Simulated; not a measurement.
# Zn5Rh: a trial structure relaxed, part 3 of 3

The task: take a trial cell of Zn5Rh to zero force and stress.

DFT PBE, scalar-relativistic, plane waves, PAW.

**4. Spin check on a coarse mesh**

input.yaml reads:

```yaml
crystal:
  lattice:
    - [5.9428970387, 0.0, 0.0]
    - [0.0, 5.9428970387, 0.0]
    - [0.0, 0.0, 4.6529256995]
  atoms:
    - { symbol: Zn, position: [0.7144975252, 0.7144975252, 0.5] }
    - { symbol: Zn, position: [0.2855024748, 0.2855024748, 0.5] }
    - { symbol: Zn, position: [0.2855024748, 0.7144975252, 0.5] }
    - { symbol: Zn, position: [0.7144975252, 0.2855024748, 0.5] }
    - { symbol: Zn, position: [0.0, 0.0, 0.5] }
    - { symbol: Rh, position: [0.0, 0.0, 0.0], spin: 1.0 }
basis:
  ecutwfc: 420
kpoints:
  mp_grid: { grid: [4, 4, 4] }
hamiltonian:
  xc: pbe
scf:
  occupations: { method: gaussian, width: 0.1 }
  lower_state_search: "off"
output:
  forces: true
  stress: true
  eigenvalues: true
  populations: true
magnetization:
  spin_polarized: true
```

Run with:

```
$ dft run input.yaml --threads 1 --pin off --max-ram 2560MiB --backend cpu --events-out ev --progress --plain --runs-dir out
```

Log, shortened:

```text
[...]
SCF converged after 25 iterations
Magnetization: -0.0000 μB (38.5000 up, 38.5000 down)
Absolute magnetization: 0.0000 μB (∫|ρ↑−ρ↓|, with the PAW one-centre terms)
Spin contamination: 0.0000 ħ² per cell (⟨S²⟩ above its minimum at these occupations)
[...]
        0.000000       0.000000      -0.046932
  P = ⅓ Tr σ = -0.1727 GPa (-1.727 kbar)
--- Band table (eV; the first three rows and the last of 36) ---
[...]
--- Löwdin populations: 6 sites ---
  site symbol       q [e]    m [muB]
     0     Zn     11.5498    -0.0000
     1     Zn     11.5498    -0.0000
     2     Zn     11.5498    -0.0000
     3     Zn     11.5498    -0.0000
     4     Zn     11.3367    -0.0000
     5     Rh     18.0155    -0.0000
  spilling = 0.018812 (of n_electrons = 77.000000)
```

Run time: 29 s. Hardware: 1 thread of AMD EPYC 7B13 (Zen 3), shared host; peak memory 0.6 GiB.

Site by site:

| atom | Löwdin electrons |
| --- | --- |
| Zn1 | 11.55 |
| Zn2 | 11.55 |
| Zn3 | 11.55 |
| Zn4 | 11.55 |
| Zn5 | 11.34 |
| Rh6 | 18.02 |

The Löwdin counts miss 1.45 of the 77 electrons, which the atomic orbitals do not span, so they are no charges.

The same cell is solved with trial moments on Rh. The largest site moment that stays is 0.00 μB and the cell's total 0.00 μB. The workflow keeps spin only above 0.25 μB on a site, so the next run goes without spin.

**5. Full relaxation**

The end of the coarse run is made exact in the group found at a tolerance of 0.06 Å and reduced to its primitive cell.

Edit input.yaml of step 4 so:

```diff
@@ -11,3 +11,3 @@
     - { symbol: Zn, position: [0.0, 0.0, 0.5] }
-    - { symbol: Rh, position: [0.0, 0.0, 0.0], spin: 1.0 }
+    - { symbol: Rh, position: [0.0, 0.0, 0.0] }
 basis:
@@ -15,3 +15,3 @@
 kpoints:
-  mp_grid: { grid: [4, 4, 4] }
+  mp_grid: { grid: [6, 6, 8] }
 hamiltonian:
@@ -20,3 +20,2 @@
   occupations: { method: gaussian, width: 0.1 }
-  lower_state_search: "off"
 output:
@@ -25,4 +24,10 @@
   eigenvalues: true
-  populations: true
-magnetization:
-  spin_polarized: true
+  write_density: true
+  write_potential: true
+  elf: true
+  volumetric_format: npy
+relax:
+  adjacent_minimum: "off"
+  f_tol: 0.01
+  max_steps: 80
+  cell: { stress_tol: 0.05 }
```

Run with:

```
$ dft run input.yaml --threads 1 --pin off --max-ram 2560MiB --backend cpu --events-out ev --progress --plain --runs-dir out
```

Log:

```text
Warning: RAYON_NUM_THREADS=1 ignored (pool sized by the plan → 1); use --threads N
[... 9 set-up lines as earlier in the session ...]
Crystal: 6 atoms, lattice volume = 164.332 Å³
Basis set: ecut = 420 eV, 3167 PW (Γ), exchange–correlation on 80×80×64 points (8 copies of the dense FFT grid, shifted against one another)
Bands: 47, of which v1, the nominal top of the filled ones, is band 39 counted from 1 (38 counted from 0)
[... 1 set-up line as earlier in the session ...]
Space group: P4/mmm (ITA 123), of the structure as read, at distance tolerance 5.5e-5 Å
k-points: 50 of 288
[... 8 set-up lines as earlier in the session ...]
SCF iter   1: F=—  HF=-22993.462855 eV  |F-HF|=—  |Δ(HF+E_count)|=         —  Δρ=5.07e-3  dr2=7.98e-2  ethr=1.77e-3  ⟨swp⟩=7.8  Hψ=9731  notcnv=0
preconditioner: auto → LDOS  [metal: Δε(μ)=0.054 eV  Ē_g=8.732 eV  σ=0.100 eV  W_gap=0.30  n_scr=38 (ndim 8)  ℏωp=24.1 eV  f_vac=0.197  D(μ)=2.06/eV (n_scr^D=10)  β→1.0]
SCF iter   2: F=—  HF=-22993.474632 eV  |F-HF|=—  |Δ(HF+E_count)|=   1.18e-2  Δρ=6.77e-3  dr2=1.17e-1  ethr=1.04e-4  ⟨swp⟩=2.0  Hψ=4752  notcnv=0  defer=128
SCF iter   3: F=—  HF=-22993.461713 eV  |F-HF|=—  |Δ(HF+E_count)|=   1.29e-2  Δρ=2.18e-3  dr2=4.91e-3  ethr=1.04e-4  ⟨swp⟩=2.0  Hψ=4188  notcnv=0  defer=128
SCF iter   4: F=—  HF=-22993.459723 eV  |F-HF|=—  |Δ(HF+E_count)|=   1.99e-3  Δρ=8.89e-4  dr2=9.01e-4  ethr=6.38e-6  ⟨swp⟩=2.0  Hψ=4212  notcnv=0  defer=47
SCF iter   5: F=—  HF=-22993.459477 eV  |F-HF|=—  |Δ(HF+E_count)|=   2.46e-4  Δρ=1.75e-4  dr2=3.97e-5  ethr=1.17e-6  ⟨swp⟩=2.0  Hψ=3934  notcnv=0  defer=14
SCF iter   6: F=—  HF=-22993.459461 eV  |F-HF|=—  |Δ(HF+E_count)|=   1.55e-5  Δρ=7.78e-5  dr2=7.63e-6  ethr=5.15e-8  ⟨swp⟩=2.0  Hψ=3942  notcnv=0  defer=14
SCF iter   7: F=—  HF=-22993.459461 eV  |F-HF|=—  |Δ(HF+E_count)|=   4.61e-7  Δρ=2.84e-5  dr2=1.41e-6  ethr=9.91e-9  ⟨swp⟩=2.0  Hψ=3890  notcnv=0  defer=14
SCF iter   8: F=-22993.459461 eV  HF=-22993.459461 eV  |F-HF|=4.04e-8  |Δ(HF+E_count)|=   4.53e-7  Δρ=8.83e-6  dr2=9.84e-8  ethr=1.30e-10  ⟨swp⟩=11.2  Hψ=18314  notcnv=0
SCF 1 converged in 8 iterations: F = -22993.459461 eV  dr2 = 9.84e-8
relax step   1: F+E_penalty+E_count = -22993.45946118 eV  Δ(F+E_penalty+E_count) = +0.000e0 eV  max|allowed force component| = 2.058e-2 eV/Å  Δτ_max = 0.0000 Å  P = -0.219 GPa  Ω = 164.332 Å³  (8 SCF iters, dr2 threshold 1.00e-7 eV, accepted)
Crystal: 6 atoms, lattice volume = 163.597 Å³
Basis set: ecut = 420 eV, 3175 PW (Γ), exchange–correlation on 80×80×64 points (8 copies of the dense FFT grid, shifted against one another)
[... 2 set-up lines as earlier in the session ...]
iter 1 solved again at ethr=4.14e-7 eV; its pass at ethr=3.10e-3 eV (dr2=3.19e-4 eV) is discarded
SCF iter   1: F=—  HF=-22993.462501 eV  |F-HF|=—  |Δ(HF+E_count)|=         —  Δρ=3.10e-4  dr2=2.74e-4  ethr=4.14e-7  ⟨swp⟩=3.0  Hψ=11688  notcnv=0
preconditioner: auto → LDOS  [metal: Δε(μ)=0.056 eV  Ē_g=8.723 eV  σ=0.100 eV  W_gap=0.30  n_scr=38 (ndim 8)  ℏωp=24.1 eV  f_vac=0.194  D(μ)=2.13/eV (n_scr^D=10)  β→1.0]
SCF iter   2: F=—  HF=-22993.462479 eV  |F-HF|=—  |Δ(HF+E_count)|=   2.18e-5  Δρ=3.22e-4  dr2=3.34e-4  ethr=3.55e-7  ⟨swp⟩=2.8  Hψ=4291  notcnv=0
SCF iter   3: F=—  HF=-22993.462451 eV  |F-HF|=—  |Δ(HF+E_count)|=   2.77e-5  Δρ=5.79e-5  dr2=7.80e-6  ethr=3.55e-7  ⟨swp⟩=2.0  Hψ=2613  notcnv=0
SCF iter   4: F=—  HF=-22993.462451 eV  |F-HF|=—  |Δ(HF+E_count)|=   2.72e-7  Δρ=2.61e-5  dr2=1.04e-6  ethr=1.01e-8  ⟨swp⟩=2.0  Hψ=3898  notcnv=0
SCF iter   5: F=-22993.462450 eV  HF=-22993.462450 eV  |F-HF|=6.46e-8  |Δ(HF+E_count)|=   3.49e-7  Δρ=7.08e-6  dr2=5.55e-8  ethr=7.79e-10  ⟨swp⟩=9.7  Hψ=20017  notcnv=0
SCF 2 converged in 5 iterations: F = -22993.462450 eV  dr2 = 5.55e-8
relax step   2: F+E_penalty+E_count = -22993.46245041 eV  Δ(F+E_penalty+E_count) = -2.989e-3 eV  max|allowed force component| = 9.392e-3 eV/Å  Δτ_max = 0.0015 Å  P = -0.051 GPa  Ω = 163.597 Å³  energy of the carried Pulay correction = +2.560e-4 eV  (5 SCF iters, dr2 threshold 6.00e-7 eV, accepted)
Crystal: 6 atoms, lattice volume = 163.348 Å³
iter 1 solved again at ethr=5.43e-8 eV; its pass at ethr=3.10e-3 eV (dr2=4.18e-5 eV) is discarded
SCF iter   1: F=—  HF=-22993.462810 eV  |F-HF|=—  |Δ(HF+E_count)|=         —  Δρ=1.05e-4  dr2=3.31e-5  ethr=5.43e-8  ⟨swp⟩=3.0  Hψ=11668  notcnv=0
preconditioner: auto → LDOS  [metal: Δε(μ)=0.049 eV  Ē_g=8.726 eV  σ=0.100 eV  W_gap=0.27  n_scr=38 (ndim 8)  ℏωp=24.1 eV  f_vac=0.193  D(μ)=2.12/eV (n_scr^D=10)  β→1.0]
SCF iter   2: F=—  HF=-22993.462783 eV  |F-HF|=—  |Δ(HF+E_count)|=   2.68e-5  Δρ=1.05e-4  dr2=3.83e-5  ethr=4.29e-8  ⟨swp⟩=2.0  Hψ=4080  notcnv=0
SCF iter   3: F=—  HF=-22993.462778 eV  |F-HF|=—  |Δ(HF+E_count)|=   5.11e-6  Δρ=3.03e-5  dr2=1.15e-6  ethr=4.29e-8  ⟨swp⟩=2.0  Hψ=4030  notcnv=0
SCF iter   4: F=—  HF=-22993.462778 eV  |F-HF|=—  |Δ(HF+E_count)|=   1.17e-7  Δρ=1.97e-5  dr2=4.47e-7  ethr=1.49e-9  ⟨swp⟩=2.0  Hψ=4028  notcnv=0
SCF iter   5: F=-22993.462778 eV  HF=-22993.462778 eV  |F-HF|=2.56e-8  |Δ(HF+E_count)|=   1.78e-7  Δρ=3.88e-6  dr2=2.37e-8  ethr=1.49e-10  ⟨swp⟩=6.7  Hψ=16155  notcnv=0
SCF 3 converged in 5 iterations: F = -22993.462778 eV  dr2 = 2.37e-8
relax step   3: F+E_penalty+E_count = -22993.46277764 eV  Δ(F+E_penalty+E_count) = -3.272e-4 eV  max|allowed force component| = 1.406e-3 eV/Å  Δτ_max = 0.0011 Å  P = +0.009 GPa  Ω = 163.348 Å³  energy of the carried Pulay correction = +3.429e-4 eV  (5 SCF iters, dr2 threshold 1.15e-7 eV, accepted)
Initial wavefunctions: pseudopotential atomic-orbital guess (no wavefunctions were taken with the density)
iter 1 solved again at ethr=8.78e-6 eV; its pass at ethr=3.10e-3 eV (dr2=6.76e-3 eV) is discarded
SCF iter   1: F=—  HF=-22993.462389 eV  |F-HF|=—  |Δ(HF+E_count)|=         —  Δρ=2.73e-5  dr2=1.61e-7  ethr=8.78e-6  ⟨swp⟩=2.0  Hψ=13917  notcnv=0
eigensolver tolerance schedule: the retry pair's looser diagonalisation over-reported the residual by 41900.16 of it (diagonalisation noise at an unbounded share of the residual, at the tolerance the schedule requests for it); recorded, not acted on — ethr = c·dr2/N_el stays at c = 1.0e-1
preconditioner: auto → LDOS  [metal: Δε(μ)=0.049 eV  Ē_g=8.727 eV  σ=0.100 eV  W_gap=0.26  n_scr=38 (ndim 8)  ℏωp=24.1 eV  f_vac=0.193  D(μ)=2.12/eV (n_scr^D=10)  β→1.0]
SCF iter   2: F=—  HF=-22993.462412 eV  |F-HF|=—  |Δ(HF+E_count)|=   2.31e-5  Δρ=2.68e-5  dr2=6.03e-7  ethr=2.09e-10  ⟨swp⟩=3.3  Hψ=6283  notcnv=0
SCF iter   3: F=—  HF=-22993.462412 eV  |F-HF|=—  |Δ(HF+E_count)|=   2.33e-7  Δρ=1.37e-5  dr2=2.06e-7  ethr=2.09e-10  ⟨swp⟩=2.0  Hψ=4299  notcnv=0
SCF iter   4: F=—  HF=-22993.462412 eV  |F-HF|=—  |Δ(HF+E_count)|=   8.42e-8  Δρ=2.65e-6  dr2=4.65e-9  ethr=2.09e-10  ⟨swp⟩=2.0  Hψ=3714  notcnv=0
SCF iter   5: F=—  HF=-22993.462412 eV  |F-HF|=—  |Δ(HF+E_count)|=   1.06e-9  Δρ=5.87e-7  dr2=1.98e-10  ethr=6.05e-12  ⟨swp⟩=2.0  Hψ=4032  notcnv=0
SCF iter   6: F=—  HF=-22993.462412 eV  |F-HF|=—  |Δ(HF+E_count)|=  2.18e-11  Δρ=1.64e-7  dr2=7.42e-11  ethr=1.00e-12  ⟨swp⟩=6.5  Hψ=12377  notcnv=0
SCF iter   7: F=-22993.462412 eV  HF=-22993.462412 eV  |F-HF|=3.64e-12  |Δ(HF+E_count)|=  2.18e-11  Δρ=3.65e-8  dr2=2.13e-12  ethr=1.00e-12  ⟨swp⟩=5.3  Hψ=10323  notcnv=0
SCF 4 converged in 7 iterations: F = -22993.462412 eV  dr2 = 2.13e-12
relax step   4: F+E_penalty+E_count = -22993.46241188 eV  Δ(F+E_penalty+E_count) = +3.658e-4 eV  max|allowed force component| = 1.410e-3 eV/Å  Δτ_max = 0.0000 Å  P = +0.009 GPa  Ω = 163.348 Å³  stress off target by 1.21e-2 GPa  SCF on the basis re-selected at this cell (its energy is not comparable with the rows above)  (7 SCF iters)
basis re-selected at this cell: Δ(F+E_penalty+E_count) = +3.658e-4 eV, ΔP = -0.000 GPa vs the last step (what re-selecting the basis moved, of the pressure what is left beyond the Pulay correction that the steps carried, after the strain that the cell walked since its last selection, with what the two solves' SCF thresholds leave and, on support functions, any second-order correction that the steps lacked; it is no measure of the basis error at this ecutwfc). This SCF's stress stands 1.21e-2 GPa from its target on what of the cell is left free (relax.cell.stress_tol is 5.00e-2 GPa) and its largest allowed force component is 1.41e-3 eV/Å (relax.f_tol is 1.00e-2 eV/Å): within both
SCF converged after 7 iterations
Free energy (F): -22993.462412 eV
Harris-Foulkes:  -22993.462412 eV  (|F-HF|=3.64e-12)
Internal energy: -22993.451834 eV  (E = F + TS)
E sigma→0 (E₀):  -22993.457123 eV
Entropy (-TS):   -0.010578 eV (-1.763 meV/atom)
Fermi energy:    4.724107 eV
--- Per-component energies (eV) ---
  E_band       = -442.209568
  E_kinetic    = 1224.890873
  E_local      = -14005.323152  (includes V_loc(G=0)·N_el)
  E_nonlocal   = 3415.990673
  E_hartree    = 5843.857035
  E_xc         = -902.722138
  E_vxc        = -530.256719  (∫ρ·V_xc dr)
  E_paw        = -12714.212188  (= ΣΔE_a)
  E_vpaw       = -2235.224616  (= ΣTr[D̂ρ^β])
  E_aug_tail   = -0.000865  (compensation charges beyond the density's cutoff)
  E_ewald      = -5855.932073
  E_smearing   = -0.010578  (= −TS)
  E_closure    = -0.000000  (closes the sum)
  Σ components = -22993.462412   (vs F -22993.462412, Δ=0.00e0)
--- Forces (eV/Å), atoms counted from 1 ---
  atom   1  Zn    -0.00141011    -0.00141011     0.00000000
  atom   2  Zn     0.00141011     0.00141011     0.00000000
  atom   3  Zn     0.00141011    -0.00141011     0.00000000
  atom   4  Zn    -0.00141011     0.00141011     0.00000000
  atom   5  Zn    -0.00000000    -0.00000000     0.00000000
  atom   6  Rh    -0.00000000    -0.00000000     0.00000000
  max |Σ_I F_I| component: 1.04e-17 eV/Å
--- Stress (GPa, compression-positive) ---
        0.007923       0.000000       0.000000
        0.000000       0.007923       0.000000
        0.000000       0.000000       0.012130
  P = ⅓ Tr σ = 0.0093 GPa (0.093 kbar)
--- Band table (eV; the first three rows and the last of 50) ---
  k-point 0: bands = ["-72.0835", "-40.3362", "-39.8938", "-39.8938", "-3.2156", "-2.8802", "-2.8650", "-2.7882", "-2.6202", "-2.6202", "-2.4679", "-2.4679", "-2.4086", "-2.2758", "-2.2085", "-2.0838", "-2.0838", "-2.0344", "-2.0337", "-2.0337", "-1.8668", "-1.8668", "-1.8568", "-1.8459", "-1.8223", "-1.7885", "-1.7885", "-1.5942", "-1.5933", "-1.4374", "1.0013", "2.2086", "2.2086", "3.8022", "4.0647", "4.0647", "4.1338", "4.4371", "5.2579", "5.7563", "6.1222", "6.1222", "7.4611", "8.9438", "10.0198", "10.2430", "10.4550"]
  k-point 1: bands = ["-72.0835", "-40.3370", "-39.8938", "-39.8938", "-3.2077", "-2.8796", "-2.8643", "-2.6974", "-2.6070", "-2.6070", "-2.4681", "-2.4681", "-2.4082", "-2.2779", "-2.2109", "-2.0844", "-2.0844", "-2.0339", "-2.0332", "-2.0332", "-1.8632", "-1.8632", "-1.8584", "-1.8421", "-1.8225", "-1.7877", "-1.7877", "-1.5933", "-1.5515", "-1.4367", "1.0655", "2.1681", "2.1681", "3.8601", "4.0900", "4.0900", "4.1541", "4.3271", "5.0867", "5.2251", "6.2584", "6.2584", "7.4451", "9.2395", "9.6457", "9.6457", "9.7351"]
  k-point 2: bands = ["-72.0834", "-40.3390", "-39.8939", "-39.8939", "-3.1914", "-2.8779", "-2.8625", "-2.5743", "-2.5743", "-2.4734", "-2.4687", "-2.4687", "-2.4067", "-2.2789", "-2.2167", "-2.0859", "-2.0859", "-2.0328", "-2.0317", "-2.0317", "-1.8609", "-1.8545", "-1.8545", "-1.8344", "-1.8230", "-1.7854", "-1.7854", "-1.5932", "-1.4350", "-1.4203", "1.2565", "2.0639", "2.0639", "3.9017", "4.0201", "4.0357", "4.1985", "4.1985", "4.2053", "5.1269", "6.5859", "6.5859", "7.4032", "8.4747", "8.5285", "8.5285", "9.9909"]
  k-point 49: bands = ["-72.0833", "-40.3419", "-39.8939", "-39.8939", "-3.1109", "-2.7601", "-2.5625", "-2.5001", "-2.5001", "-2.4593", "-2.3152", "-2.3152", "-2.2248", "-2.2112", "-2.1537", "-2.1176", "-2.1176", "-2.0952", "-2.0952", "-1.9827", "-1.9374", "-1.9374", "-1.9034", "-1.8632", "-1.8380", "-1.8362", "-1.7655", "-1.7655", "-1.5155", "0.0044", "0.4689", "0.8053", "0.8053", "2.5774", "4.0058", "4.2311", "4.2311", "4.4502", "4.4515", "6.0575", "6.0575", "6.3519", "8.9636", "8.9636", "8.9957", "9.5300", "10.0196"]
--- Relaxed structure (3 steps of the walk, 3 accepted, 1 SCFs on fresh bases) ---
  F+E_penalty+E_count = -22993.46241188 eV   max|allowed force component| = 1.410e-3 eV/Å   (the final SCF, on the basis selected at the relaxed cell)
  cell:  # Å, volume = 163.3484 Å³
    - [5.945653612342687, -2.6120081528903554e-35, 0.0]
    - [-2.6120081528903554e-35, 5.945653612342687, 0.0]
    - [0.0, 0.0, 4.620783419995136]
  atoms:
    - { symbol: Zn, position: [0.7141900276640906, 0.7141900276640906, 0.4999999999999999] }
    - { symbol: Zn, position: [0.28580997233590916, 0.28580997233590916, 0.4999999999999999] }
    - { symbol: Zn, position: [0.28580997233590916, 0.7141900276640906, 0.4999999999999999] }
    - { symbol: Zn, position: [0.7141900276640906, 0.28580997233590916, 0.4999999999999999] }
    - { symbol: Zn, position: [-1.8243664082100142e-20, -1.824366408210013e-20, 0.4999999999999999] }
    - { symbol: Rh, position: [-1.8243664082100126e-20, -1.8243664082100142e-20, 0.0] }
```

Run time: 73 s. Hardware: 1 thread of AMD EPYC 7B13 (Zen 3), shared host; peak memory 0.65 GiB.

Step by step:

```
step  E - E(step 1) (eV/cell)  largest force component (eV/Å)  pressure (GPa)  volume (Å³)
   1                   0.0000                          0.0206           -0.22       164.33
   2                  -0.0030                          0.0094           -0.05       163.60
   3                  -0.0033                          0.0014            0.01       163.35
   4                  -0.0030                          0.0014            0.01       163.35
```

Step 1 is the start. Step 4 repeats the geometry before it on a plane-wave basis chosen anew for that cell, so its energy need not be comparable with the rows above.

|  | before | after | change |
| --- | --- | --- | --- |
| a (Å) | 5.943 | 5.946 | 0.0 % |
| b (Å) | 5.943 | 5.946 | 0.0 % |
| c (Å) | 4.653 | 4.621 | -0.7 % |
| volume (Å³/atom) | 27.39 | 27.22 | -0.6 % |
| shortest distance (Å) | 2.326 | 2.310 | -0.7 % |
| space group (0.01 Å) | P4/mmm | P4/mmm | same |

The run keeps the 16 symmetry operations of the start, so it could not have lowered the symmetry.

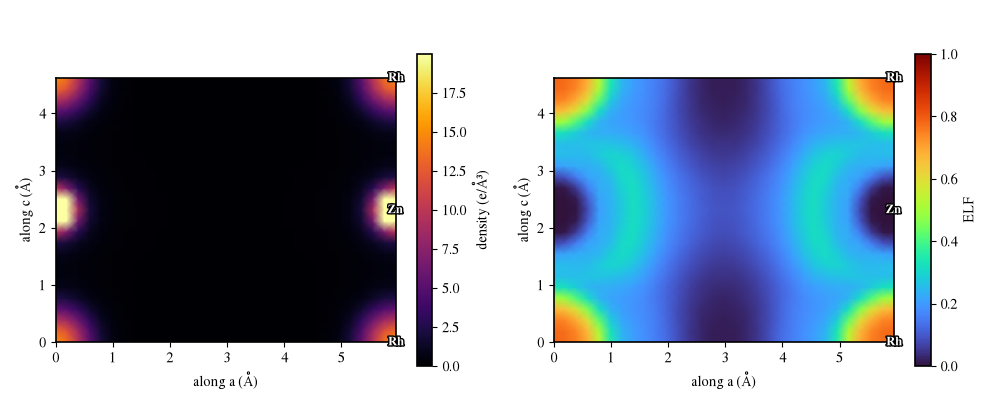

Density (left) and ELF (right) in a lattice plane of the grid's cell (edges 5.95 and 4.62 Å, at 1.000 of the third edge), which holds Zn and Rh. Only atoms in the plane are labelled; the density scale stops at 19.98 e/Å³. Both are smooth fields of the valence electrons: close to the nuclei they are not physical.

**6. Changed: dispersion d3bj**

input.yaml reads:

```yaml
crystal:
  lattice:
    - [5.9456536123, 0.0, 0.0]
    - [0.0, 5.9456536123, 0.0]
    - [0.0, 0.0, 4.62078342]
  atoms:
    - { symbol: Zn, position: [0.7141900277, 0.7141900277, 0.5] }
    - { symbol: Zn, position: [0.2858099723, 0.2858099723, 0.5] }
    - { symbol: Zn, position: [0.2858099723, 0.7141900277, 0.5] }
    - { symbol: Zn, position: [0.7141900277, 0.2858099723, 0.5] }
    - { symbol: Zn, position: [0.0, 0.0, 0.5] }
    - { symbol: Rh, position: [0.0, 0.0, 0.0] }
basis:
  ecutwfc: 420
kpoints:
  mp_grid: { grid: [6, 6, 8] }
hamiltonian:
  xc: pbe
  dispersion: d3bj
scf:
  occupations: { method: gaussian, width: 0.1 }
output:
  forces: true
  eigenvalues: true
  stress: true
```

Run with:

```
$ dft run input.yaml --threads 1 --pin off --max-ram 2560MiB --backend cpu --events-out ev --progress --plain --runs-dir out
```

Log, shortened:

```text
Warning: RAYON_NUM_THREADS=1 ignored (pool sized by the plan → 1); use --threads N
[...]
[... 4 set-up lines as earlier in the session ...]
[...]
Crystal: 6 atoms, lattice volume = 163.348 Å³
[...]
  atom   3  Zn     0.00438214    -0.00438214    -0.00000000
  atom   4  Zn    -0.00438214     0.00438214     0.00000000
  atom   5  Zn     0.00000000     0.00000000     0.00000000
  atom   6  Rh    -0.00000000     0.00000000     0.00000000
[...]
--- Stress (GPa, compression-positive) ---
       -1.408778      -0.000000       0.000000
       -0.000000      -1.408778       0.000000
        0.000000       0.000000      -1.456268
  P = ⅓ Tr σ = -1.4246 GPa (-14.246 kbar)
--- Band table (eV; the first three rows and the last of 50) ---
[...]
```

Wall time 16 s (1 thread of AMD EPYC 7B13 (Zen 3), shared host); peak memory 0.62 GiB.

| run | ending | energy change | pressure (GPa) | gap (eV) | force (eV/Å) | cycles | time |
| --- | --- | --- | --- | --- | --- | --- | --- |
| step 5 | converged | 0 | 0.0 | 0.00 | 0.00 | - | 73 s |
| variant | converged | -228.0 meV/atom (offset of the dispersion model) | -1.4 | 0.00 | 0.01 | 8 | 16 s |

Changing the dispersion term moves the energy by -228.0 meV/atom, and the pressure goes from 0.0 to -1.4 GPa. The dispersion term adds attraction between atoms and pulls the pressure down.

**7. Results**

What follows sums up all 3 parts. Changes of volume or cell count from the first structure of part 1.

| quantity | value |
| --- | --- |
| symmetry at the end (tolerance 0.05 Å) | space group P4/mmm (No. 123) |
| conventional cell | a = 5.946 Å, b = 5.946 Å, c = 4.621 Å, α = 90.00°, β = 90.00°, γ = 90.00° |
| volume | 27.22 Å³/atom |
| energy over the elements | +0.76 eV/atom |
| gap on the mesh | none (metal) |

The space group P4/mmm (No. 123) is kept, and the volume per atom grows by 58.3 % from the first guess. With a positive formation energy it can't be a ground state. No finished test with a distortion of lower symmetry is shown, so the end may be a saddle point. Other magnetic orders were not searched.
